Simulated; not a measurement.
BClFH3Si (SMILES FB[SiH2]Cl)

```xyz
7

F    -1.0764   -1.8824   -0.1826
B    -0.0542   -1.2030    0.2933
Si    0.1703    0.7746   -0.1243
Cl   -1.3437    1.4784   -1.3293
H     0.7287   -1.8072    0.9790
H     0.1712    1.5650    1.1353
H     1.4654    1.0065   -0.8171
```

Geometry: PBE0-D4/def2-TZVP.

Level of theory: RKS PBE0-D4/def2-TZVPP.

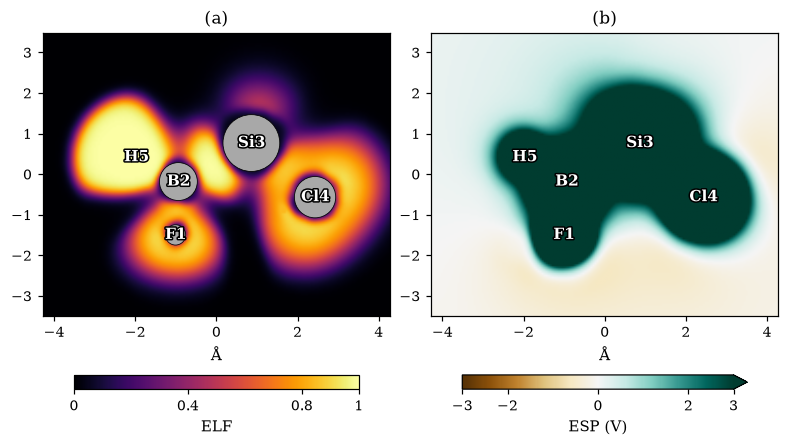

Figure 1. (a) electron localisation function; (b) molecular electrostatic potential on the plane of atoms B2, Si3 and Cl4. Grey discs cover the atomic cores in the ELF map.

Q: Interpret the plot.

A:
- The section cuts through F, B, Si, Cl and H sites.
- B–F (1.32 Å): the ELF peaks at about 0.85 between the atoms, as expected for a shared but strongly polarised pair.
- Si–B (2.03 Å): the ELF peaks at about 1 between the atoms, as expected for a covalent bond.
- Si–Cl (2.06 Å): the ELF peaks at about 0.85 between the atoms: a polar covalent bond.
- B–H (1.20 Å): the ELF climbs to about 1 towards the hydrogen, as it does in any bond to H; an ordinary covalent bond to hydrogen.
- The ELF also peaks beside F1 and Cl4, away from the bonds: lone-pair regions.
- In this plane, outside the dense part of the molecule, the potential is most negative (−0.6 V) near F1.

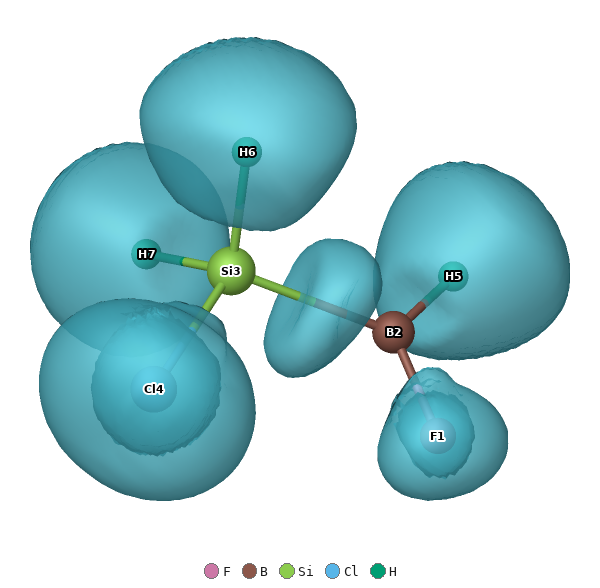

Figure 2. Isosurface of the ELF at 0.8 (cyan), seen at a tilt. Core shells and regions of very low density are left out.

Q: What do the ELF domains correspond to?

A: The ELF exceeds this value in one region between bonded B–Si atoms (shared pairs), three regions around hydrogen nuclei, one region on Cl in which the atom's valence shell and bonds are merged and one region on F in which the atom's valence shell and bonds are merged.

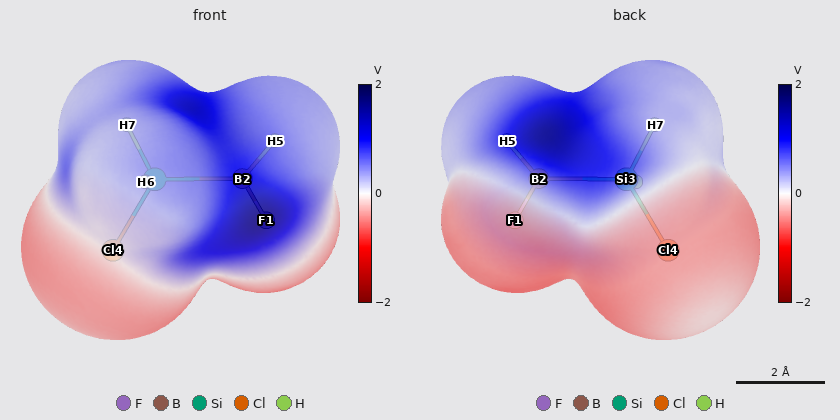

Figure 3. The electrostatic potential painted on the density surface at 0.001 e/bohr³, seen from the front and from behind; the colour scale runs from red (negative) to blue (positive).

Q: Which sites attract a positive test charge, and which a negative one?

A: A positive charge is drawn to the negative regions and a negative charge to the positive ones. The most negative region (about −0.6 V) lies over F1 and Cl4, the most positive (about +1.6 V) over B2.

The PBE0-D4/def2-TZVPP single point behind this (7 atoms in its input) needed 3.1 s on 2 threads of Arm Neoverse V2. Command: `dft run in.yaml --threads 2 --pin off --events-out ev --progress --plain --max-ram 4352MiB`. The host was shared with other jobs. The program was a development build.
